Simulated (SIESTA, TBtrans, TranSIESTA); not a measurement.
# Green-function transport: two Fe(110) faces with their outer planes 5.0 Å apart, part 4 of 6

How much does the conductance of two Fe(110) faces with their outer planes 5.0 Å apart change when one lead's moments are turned? The current runs along the third cell vector; the first and last atoms are layers of the leads.

SIESTA 5.4.2, TranSIESTA 5.4.2 and TBtrans 5.4.2; LDA, numerical atomic orbitals (SZP), PseudoDojo norm-conserving files converted to PSML; Green functions with half-infinite leads (the session's first sound run).

So far, conductance (G₀): step 4 (transmission at zero bias, case parallel) 0.0657.

**5. Self-consistent junction under bias, bias 0.3 V**

This step: LDA, numerical atomic orbitals (SZP), PseudoDojo norm-conserving files converted to PSML; open system by non-equilibrium Green functions (TranSIESTA 5.4.2).

Moments parallel. The lower lead's level is set to +0.15 eV and the upper one's to -0.15 eV. The run starts from the density of the voltage before, since a large jump in bias often fails to converge.

DEV.fdf reads:

```
SystemLabel DEV
NumberOfAtoms 12
NumberOfSpecies 1
%block ChemicalSpeciesLabel
  1 26 Fe
%endblock ChemicalSpeciesLabel
LatticeConstant 1.0 Ang
%block LatticeVectors
  2.830000 0.000000 0.000000
  1.415000 2.001112 0.000000
  0.000000 0.000000 27.012234
%endblock LatticeVectors
AtomicCoordinatesFormat Ang
%block AtomicCoordinatesAndAtomicSpecies
  0.000000 0.000000 1.000556 1
  1.415000 0.000000 3.001668 1
  0.000000 0.000000 5.002780 1
  1.415000 0.000000 7.003893 1
  0.000000 0.000000 9.005005 1
  1.415000 0.000000 11.006117 1
  0.000000 0.000000 16.006117 1
  1.415000 0.000000 18.007229 1
  0.000000 0.000000 20.008341 1
  1.415000 0.000000 22.009454 1
  0.000000 0.000000 24.010566 1
  1.415000 0.000000 26.011678 1
%endblock AtomicCoordinatesAndAtomicSpecies
%block DM.InitSpin
  1 2.50
  2 2.50
  3 2.50
  4 2.50
  5 2.50
  6 2.50
  7 2.50
  8 2.50
  9 2.50
  10 2.50
  11 2.50
  12 2.50
%endblock DM.InitSpin
XC.Functional LDA
XC.Authors PW92
PAO.BasisSize SZP
PAO.EnergyShift 0.01 Ry
PAO.SplitNorm 0.15
Mesh.Cutoff 300 Ry
ElectronicTemperature 300 K
Spin polarized
MaxSCFIterations 120
SCF.MustConverge true
SCF.DM.Tolerance 0.002
SCF.H.Tolerance 0.03 eV
TS.SCF.DM.Tolerance 0.0001
TS.SCF.H.Tolerance 3.675e-04 Ry
SCF.Mixer.Method Pulay
SCF.Mixer.Weight 0.05
SCF.Mixer.History 4
WriteMullikenPop 1
%block kgrid.MonkhorstPack
  10 0 0 0.0
  0 10 0 0.0
  0 0 2 0.0
%endblock kgrid.MonkhorstPack
%block TS.Elecs
  Left
  Right
%endblock TS.Elecs
%block TS.Elec.Left
  HS ELEC.TSHS
  DM-init bulk
  chemical-potential Left
  semi-inf-direction -A3
  electrode-position 1
  bulk true
  Eta 0.0001 eV
  Out-of-core true
  tbt.Out-of-core false
%endblock TS.Elec.Left
%block TS.Elec.Right
  HS ELEC.TSHS
  DM-init bulk
  chemical-potential Right
  semi-inf-direction +A3
  electrode-position end -1
  bulk true
  Eta 0.0001 eV
  Out-of-core true
  tbt.Out-of-core false
%endblock TS.Elec.Right
%block TS.ChemPots
  Left
  Right
%endblock TS.ChemPots
%block TS.ChemPot.Left
  mu V/2
  contour.eq
    begin
      C-Left
      T-Left
    end
%endblock TS.ChemPot.Left
%block TS.Contour.C-Left
  part circle
  from -110.0 eV + V/2 to -10 kT + V/2
  points 40
  method g-legendre
%endblock TS.Contour.C-Left
%block TS.Contour.T-Left
  part tail
  from prev to inf
  points 10
  method g-fermi
%endblock TS.Contour.T-Left
%block TS.ChemPot.Right
  mu -V/2
  contour.eq
    begin
      C-Right
      T-Right
    end
%endblock TS.ChemPot.Right
%block TS.Contour.C-Right
  part circle
  from -110.0 eV - V/2 to -10 kT - V/2
  points 40
  method g-legendre
%endblock TS.Contour.C-Right
%block TS.Contour.T-Right
  part tail
  from prev to inf
  points 10
  method g-fermi
%endblock TS.Contour.T-Right
TS.Elecs.Neglect.Principal true
TS.Contours.Eq.Pole 2.5 eV
%block TS.Contours.nEq
  neq
%endblock TS.Contours.nEq
%block TS.Contour.nEq.neq
  part line
  from -|V|/2 - 5 kT to |V|/2 + 5 kT
  delta 0.02 eV
  method mid-rule
%endblock TS.Contour.nEq.neq
Diag.ParallelOverK true
SaveElectrostaticPotential true
DM.UseSaveDM true
SolutionMethod transiesta
TS.Voltage 0.3 eV
TS.SCF.dQ.Converge false
TS.Contours.nEq.Eta 0.005 eV
```

The run is started by

```sh
> OMP_NUM_THREADS=1 mpirun -n 4 siesta DEV.fdf > parallel.scf0.3.out
```

The program printed:

```text
[set-up: chosen lines alone; mixer, timer, moment and ruler lines and repeats of a warning are left out throughout]
                           *  WELCOME TO SIESTA  *
reinit: Reading from file DEV.fdf
reinit: System Label: DEV
Semicore shell(s) with  8 electrons included in the valence for Fe
# WARNING: This information might be incomplete!
siesta: System type = bulk
initatomlists: Number of atoms, orbitals, and projectors:     12   156   216
redata: Spin configuration                          = collinear
redata: Mesh Cutoff                                 =   300.0000 Ry
redata: Max. number of SCF Iter                     =      120
Total number of electrons:   192.000000
siesta: k-grid: Number of k-points = 116
Electrode: Left has very few k-points in the semi-infinite direction, at least 20 is recommended.
ts: Voltage                                         =    0.3000 Volts
ts: Electronic temperature                          =  300.000000 K
ts: Solution method                                 =    BTD
ts:           >> Electrodes <<
ts: >> Left
ts:   Semi-infinite direction for electrode         = negative wrt. E3
ts:   Chemical shift                                =    0.150000 eV
ts:   Electronic temperature                        =  300.000000 K
ts:   Bulk H, S in electrode region                 =    T
ts: >> Right
ts:   Semi-infinite direction for electrode         = positive wrt. E3
ts:   Chemical shift                                =   -0.150000 eV
ts:   Electronic temperature                        =  300.000000 K
ts:   Bulk H, S in electrode region                 =    T
ts:            >> Residual contour <<
ts:    Number of poles                              =   16
ts:    Number of poles                              =   16
ts:          >> Equilibrium contour <<
ts:         >> non-Equilibrium contour <<
 Left principal cell is perfect!
 Right principal cell is perfect!
Attempting to read DM, EDM from TSDE file... Succeeded...
                     *  WELCOME TO TRANSIESTA  *
InitMesh: MESH = 30 x 24 x 288 = 207360
InitMesh: Mesh cutoff (required, used) =   300.000   314.171 Ry
[...]
transiesta: Charge distribution, target =    192.00000
Total charge                  [Q]  :    109.24354     82.75628    191.99983
Device                        [D]  :     36.64276     27.15533
Left                          [E1] :    36.12247     27.63613
Left                 / device [C1] :     0.11708      0.10449
Right                         [E2] :    36.12247     27.63613
Right                / device [C2] :     0.11708      0.10448
Other                         [O]  :      0.12168      0.11973
Excess charge                [dQ]  : -1.73807E-04
ts-q:         D        E1        C1        E2        C2         dQ    Qup-Qdn
ts-q:    63.756    63.759     0.292    63.759     0.132 -0.604E-01  0.265E+02
[...]
iscf     Eharris(eV)        E_KS(eV)     FreeEng(eV)     dDmax    Ef(eV) dHmax(eV)
ts-scf:    1   -51827.071119   -51841.402126   -51841.402126  0.028663 -4.975153 26.503308
ts-q:    82.737    63.759   -40.260    63.759     0.576 -0.212E+02  0.254E+02
ts-scf:    2    11040.285519   -33656.947272   -33656.947272  4.201949 -4.975153**********
ts-q:    66.086    63.759     0.449    63.759     0.523  0.282E+01  0.260E+02
ts-scf:    3   -50794.280341   -51782.791364   -51782.791364  4.197311 -4.975153167.257263
ts-q:    63.589    63.759     0.404    63.759     0.282  0.343E-01  0.266E+02
ts-scf:    4   -51807.942048   -51848.481324   -51848.481324  0.114362 -4.975153 26.114400
ts-q:    64.038    63.759     0.343    63.759     0.237  0.377E+00  0.264E+02
ts-scf:    5   -51844.491126   -51851.231511   -51851.231511  0.054843 -4.975153 18.722678
ts-q:    63.655    63.759     0.331    63.759     0.220 -0.357E-01  0.265E+02
ts-scf:    6   -51839.378331   -51847.918850   -51847.918850  0.039371 -4.975153 18.723864
ts-q:    63.804    63.759     0.155    63.759     0.206 -0.768E-01  0.264E+02
ts-scf:    7   -51839.409496   -51845.043580   -51845.043580  0.038617 -4.975153 14.246164
ts-q:    63.905    63.759     0.260    63.759     0.214  0.138E+00  0.264E+02
ts-scf:    8   -51851.333886   -51849.530157   -51849.530157  0.032085 -4.975153  9.413967
ts-q:    63.641    63.759     0.207    63.759     0.244 -0.149E+00  0.266E+02
ts-scf:    9   -51842.585192   -51847.664495   -51847.664495  0.020802 -4.975153 11.874498
ts-q:    63.817    63.759     0.222    63.759     0.217  0.143E-01  0.265E+02
ts-scf:   10   -51849.103649   -51848.734740   -51848.734740  0.017208 -4.975153  2.288787
ts-q:    63.795    63.759     0.224    63.759     0.222 -0.187E-03  0.265E+02
ts-scf:   11   -51848.813618   -51848.791537   -51848.791537  0.003979 -4.975153  0.225413
ts-q:    63.798    63.759     0.222    63.759     0.222  0.138E-04  0.265E+02
ts-scf:   12   -51848.723475   -51848.757552   -51848.757552  0.000420 -4.975153  0.057550
ts-q:    63.799    63.759     0.222    63.759     0.221  0.579E-03  0.265E+02
[... 46 further cycles ...]
ts-scf:   59   -51848.760619   -51848.760484   -51848.760484  0.000179 -4.975153  0.009673
ts-q:    63.798    63.759     0.222    63.759     0.221 -0.168E-03  0.265E+02
ts-scf:   60   -51848.759759   -51848.760113   -51848.760113  0.000203 -4.975153  0.005568
ts-q:    63.797    63.759     0.222    63.759     0.221 -0.203E-03  0.265E+02
ts-scf:   61   -51848.761151   -51848.760644   -51848.760644  0.000179 -4.975153  0.010254
ts-q:    63.798    63.759     0.222    63.759     0.221 -0.177E-03  0.265E+02
ts-scf:   62   -51848.760957   -51848.760791   -51848.760791  0.000401 -4.975153  0.006633
ts-q:    63.797    63.759     0.222    63.759     0.221 -0.207E-03  0.265E+02
ts-scf:   63   -51848.759951   -51848.760380   -51848.760380  0.000470 -4.975153  0.013791
ts-q:    63.797    63.759     0.222    63.759     0.221 -0.204E-03  0.265E+02
ts-scf:   64   -51848.761280   -51848.760829   -51848.760829  0.000206 -4.975153  0.014204
ts-q:    63.798    63.759     0.222    63.759     0.221 -0.141E-04  0.265E+02
ts-scf:   65   -51848.766412   -51848.763555   -51848.763555  0.001206 -4.975153  0.018467
ts-q:    63.798    63.759     0.222    63.759     0.221 -0.110E-03  0.265E+02
ts-scf:   66   -51848.762437   -51848.763030   -51848.763030  0.000068 -4.975153  0.008150
ts-q:    63.797    63.759     0.222    63.759     0.221 -0.173E-03  0.265E+02
ts-scf:   67   -51848.766615   -51848.764847   -51848.764847  0.000574 -4.975153  0.009289
ts-q:    63.798    63.759     0.222    63.759     0.221 -0.106E-03  0.265E+02
ts-scf:   68   -51848.763686   -51848.764244   -51848.764244  0.000397 -4.975153  0.002679
ts-q:    63.797    63.759     0.222    63.759     0.221 -0.284E-03  0.265E+02
ts-scf:   69   -51848.762625   -51848.763491   -51848.763491  0.000118 -4.975153  0.016095
ts-q:    63.797    63.759     0.222    63.759     0.221 -0.123E-03  0.265E+02
ts-scf:   70   -51848.765060   -51848.764226   -51848.764226  0.000078 -4.975153  0.003225
SCF Convergence by DM+H criterion
max |DM_out - DM_in|         :     0.0000776088
max |H_out - H_in|      (eV) :     0.0032251927
     Q(TS) - Q(dev)          :    -0.0001231507
SCF cycle converged after 70 iterations
[...]
siesta: E_KS(eV) =           -40875.4737
[...]
Max    0.337301    constrained
[...]
Max    0.337301    constrained
[...]
transiesta: Charge distribution, target =    192.00000
Total charge                  [Q]  :    109.25975     82.74012    191.99988
Device                        [D]  :     36.65975     27.13775
Left                          [E1] :    36.12247     27.63613
Left                 / device [C1] :     0.11620      0.10626
Right                         [E2] :    36.12247     27.63613
Right                / device [C2] :     0.11719      0.10413
Other                         [O]  :      0.12168      0.11973
Excess charge                [dQ]  : -1.23151E-04
[...]
siesta: Final energy (eV):
siesta:  Band Struct. =   -7006.854174
siesta:       Kinetic =   18921.447309
siesta:       Hartree =   26737.723250
siesta:         Edftu =       0.000000
siesta:       Eso     =       0.000000
siesta:    Ext. field =       0.000000
siesta:         Exch. =   -5309.106564
siesta:         Corr. =    -443.054777
siesta:     Bulk bias =       0.000000
siesta:   Exch.-corr. =   -5752.161341
siesta:  Ion-electron =  -73593.196561
siesta:       Ion-ion =   -7189.286333
siesta:       Ekinion =       0.000000
siesta: D3 dispersion =       0.000000
siesta:         Total =  -40875.473678
ts:         E-dN  =      -0.088951
ts:     Band Stru =   -2318.636900
ts:       Kinetic =    6321.409398
ts:      Ion-elec =  -71966.449199
ts:         Total =  -51848.764226
siesta:         Fermi =      -4.975153
siesta: Atomic forces (eV/Ang):
siesta:      1   -0.000000   -0.000000   -0.005237
siesta:      2   -0.000002   -0.000001    0.003090
siesta:      3   -0.001138   -0.000352   -0.138390
siesta:      4   -0.000571    0.002707    0.196196
siesta:      5    0.002578   -0.009941   -0.036093
siesta:      6   -0.001509    0.006699   -0.328941
siesta:      7    0.000682    0.001164    0.337301
siesta:      8   -0.000628   -0.001249   -0.016426
siesta:      9    0.000695    0.000877   -0.191534
siesta:     10   -0.000100    0.000100    0.141689
siesta:     11   -0.000003    0.000003   -0.001413
siesta:     12    0.000000   -0.000000   -0.005707
siesta: ----------------------------------------
siesta:    Tot    0.000004    0.000005   -0.045465
[...]
WARNING: BASIS_ENTHALPY and BASIS_HARRIS_ENTHALPY files are deprecated. They will be removed in future releases.
[...]
Mulliken Atomic Populations:
Atom #   charge [q] valence [e]      Sz [e]  Species
     1    -0.000000   16.000000    2.122072  Fe
     2    -0.000004   16.000004    2.122071  Fe
     3    -0.000814   16.000814    2.122101  Fe
     4     0.010292   15.989708    2.126043  Fe
     5    -0.160539   16.160539    2.142727  Fe
     6     0.149068   15.850932    2.648461  Fe
     7     0.152725   15.847275    2.627117  Fe
     8    -0.160645   16.160645    2.115200  Fe
     9     0.010844   15.989156    2.127568  Fe
    10    -0.000801   16.000801    2.122128  Fe
    11    -0.000003   16.000003    2.122072  Fe
    12     0.000000   16.000000    2.122073  Fe
-------------------------------------------
 Total     0.000123               26.519633
[...]
Job completed
Job completed
```

The job ended after 21 min (4 MPI ranks of Intel Xeon Platinum 8259CL at 2.50GHz (Skylake/Cascade Lake), shared host; peak memory 0.8 GiB).

This step gave:

- excess charge of the open region: -1.23e-4 e

Electrostatic, planar mean. Table of potential energy less that at 0 V, bias 0.3 V by z:

| z (Å) | potential energy less that at 0 V, bias 0.3 V (eV) |
| --- | --- |
| 0 | 0.150 |
| 2 | 0.151 |
| 4 | 0.151 |
| 6 | 0.152 |
| 8 | 0.155 |
| 10 | 0.139 |
| 12 | 0.104 |
| 14 | -0.0472 |
| 16 | -0.157 |
| 18 | -0.148 |
| 20 | -0.151 |
| 22 | -0.152 |
| 24 | -0.152 |
| 26 | -0.151 |

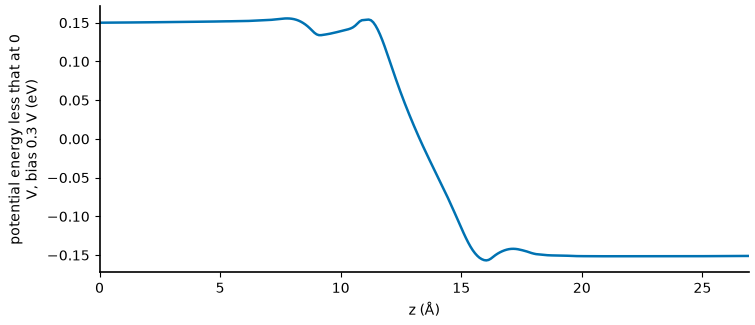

Potential energy less that at 0 V, bias 0.3 V against z.

Mulliken moment by atom:

| atom | Mulliken moment (μB) |
| --- | --- |
| Fe1 | 2.12 |
| Fe2 | 2.12 |
| Fe3 | 2.12 |
| Fe4 | 2.13 |
| Fe5 | 2.14 |
| Fe6 | 2.65 |
| Fe7 | 2.63 |
| Fe8 | 2.12 |
| Fe9 | 2.13 |
| Fe10 | 2.12 |
| Fe11 | 2.12 |
| Fe12 | 2.12 |

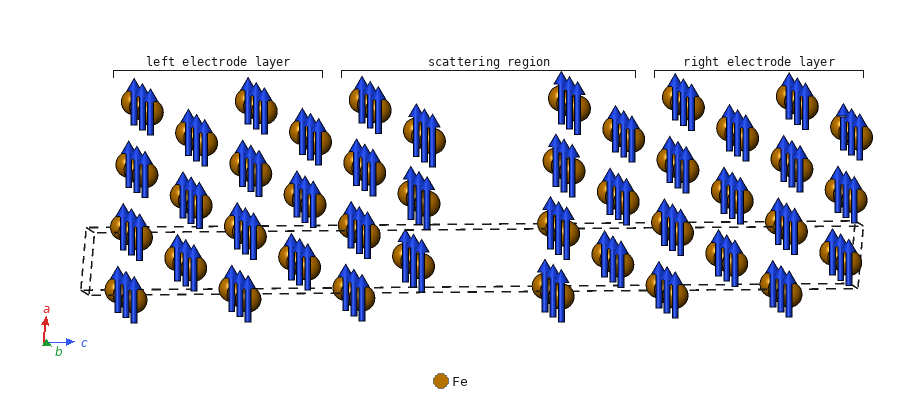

Mulliken moment as arrows, the longest 2.65 μB. Up and down stand for the sign. Arrows give size and sign along the axis of quantisation, drawn up and down the page. 3×2×1 cells are drawn. Some periodic images of atoms are drawn too.

The open region is not held to a fixed charge; it ends 1.2e-4 electron under neutrality, which is small. Between means over 1.5 Å inside either lead (below z = 11.0 and above 16.0 Å) the potential energy changes by 96.6 % of the bias.

**6. Transmission and current under bias, bias 0.3 V**

This step: LDA, numerical atomic orbitals (SZP), PseudoDojo norm-conserving files converted to PSML; open system by non-equilibrium Green functions (TBtrans 5.4.2).

The transmission is formed anew from the Hamiltonian under bias, and the current is its integral weighted by the difference of the leads' Fermi functions.

TBT.fdf reads:

```
TS.Voltage 0.3 eV
%block TBT.k
  18 0 0 0.0
  0 20 0 0.0
  0 0 1 0.0
%endblock TBT.k
%block TBT.Contour.line
  from -1.02 eV to 1.02 eV
  delta 0.04 eV
  method mid-rule
%endblock TBT.Contour.line
TBT.T.Bulk true
TBT.DOS.Gf true
TBT.T.Eig 0
TBT.Elecs.Eta 0.0001 eV
%include DEV.fdf
```

The run is started by

```sh
> OMP_NUM_THREADS=1 mpirun -n 4 tbtrans TBT.fdf > parallel.tbt0.3.out
```

The program printed:

```text
[set-up: chosen lines alone; mixer, timer, moment and ruler lines and repeats of a warning are left out throughout]
                           *  WELCOME TO TBtrans  *
reinit: Reading from file TBT.fdf
reinit: System Label: DEV
tbt: Number of transport k-points = 182
tbt: Electronic temperature (reference)             =  300.0000 K
tbt: Voltage                                        =    0.3000 Volts
tbt:           >> Electrodes <<
tbt: >> Left
tbt:   Chemical shift                               =    0.150000 eV
tbt:   Electronic temperature                       =  300.000000 K
tbt:   Electrode self-energy imaginary Eta          =  0.1000E-03 eV
tbt: >> Right
tbt:   Chemical shift                               =   -0.150000 eV
tbt:   Electronic temperature                       =  300.000000 K
tbt:   Electrode self-energy imaginary Eta          =  0.1000E-03 eV
ts:              >> TBtrans contour <<
 Left principal cell is perfect!
 Right principal cell is perfect!
Region (4): [A]-device
  [ 5 -- 8 ]
  [ 1 -- 4 ]
  [ 5 -- 6 ]
  [ 9 -- 12 ]
  [ 7 -- 8 ]
Region (4): [TRI] device region
tbt: [memory] sum of electrode and sparse: 3.618 MB
tbt: Estimated file size of DEV.TBT_UP.nc: 5.640 MB
[...]
Currents (ensure entire Fermi function window):
Left -> Right, V [V] / I [A]: 0.300000     V / 0.741492E-06 A
Left -> Right, V [V] / P [W]: 0.300000     V / -.110086E-06 W
[...]
tbt: Estimated file size of DEV.TBT_DN.nc: 5.640 MB
[...]
Currents (ensure entire Fermi function window):
Left -> Right, V [V] / I [A]: 0.300000     V / 0.371705E-06 A
Left -> Right, V [V] / P [W]: 0.300000     V / -.501465E-07 W
```

Run time: 2.3 min. Hardware: 4 MPI ranks; peak memory 0.26 GiB.

This step gave:

- transmission of spin up: 0.06441
- transmission of spin down: 0.02488
- current: 1.11e-6 A, both spins

Each spin; bias 0.3 V. The transmission by energy, zero at the mean Fermi level:

| energy (eV) | up | down |
| --- | --- | --- |
| -1.000 | 0.0297 | 0.0594 |
| -0.960 | 0.0347 | 0.0690 |
| -0.880 | 0.0249 | 0.0693 |
| -0.760 | 0.0333 | 0.0720 |
| -0.640 | 0.0358 | 0.0368 |
| -0.520 | 0.0469 | 0.0447 |
| -0.400 | 0.0472 | 0.0283 |
| -0.280 | 0.0527 | 0.0220 |
| -0.160 | 0.0608 | 0.0270 |
| -0.040 | 0.0647 | 0.0277 |
| 0.000 | 0.0644 | 0.0249 |
| 0.040 | 0.0641 | 0.0313 |
| 0.160 | 0.0645 | 0.0496 |
| 0.280 | 0.0619 | 0.0567 |
| 0.400 | 0.0636 | 0.0581 |
| 0.520 | 0.0676 | 0.0524 |
| 0.640 | 0.0724 | 0.0501 |
| 0.760 | 0.0779 | 0.0439 |
| 0.880 | 0.0763 | 0.0546 |
| 1.000 | 0.0826 | 0.0421 |

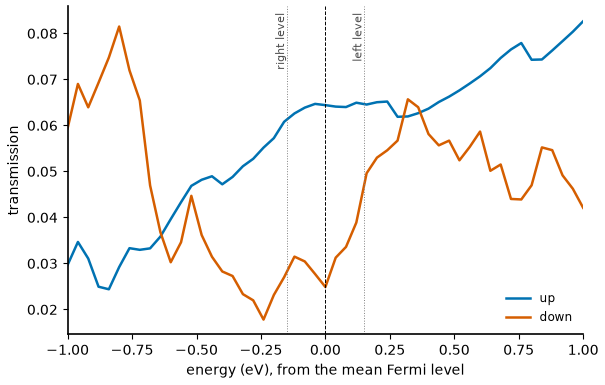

Transmission against energy.

The current is 1.11 μA for both spins, so I/V is 0.0479 G0. TBtrans prints each spin apart. By hand: Landauer's sum over the window from -0.15 to 0.15 eV: T (mean of the spins) at five even points is 0.0447, 0.0470, 0.0446, 0.0487, 0.0558, Simpson's rule gives a mean of 0.0477, and I ≈ 77.48 µS × 0.0477 × 0.3 V = 1.11 μA, with sharp Fermi edges.

(Continued in part 5 of 6.)

[Logs are printed without paths, hosts, clocks, repeated set-up lines and the standing remarks that a program may print on its own settings, such as how far it seeks lower states.]

[Hosts, paths, dates, database ids (printed as entryN), source tags and the programs' standing remarks are cut or masked in the printed files.]

[The hand estimate by Mott's formula is printed only where it lies within 25 % of the full integral.]
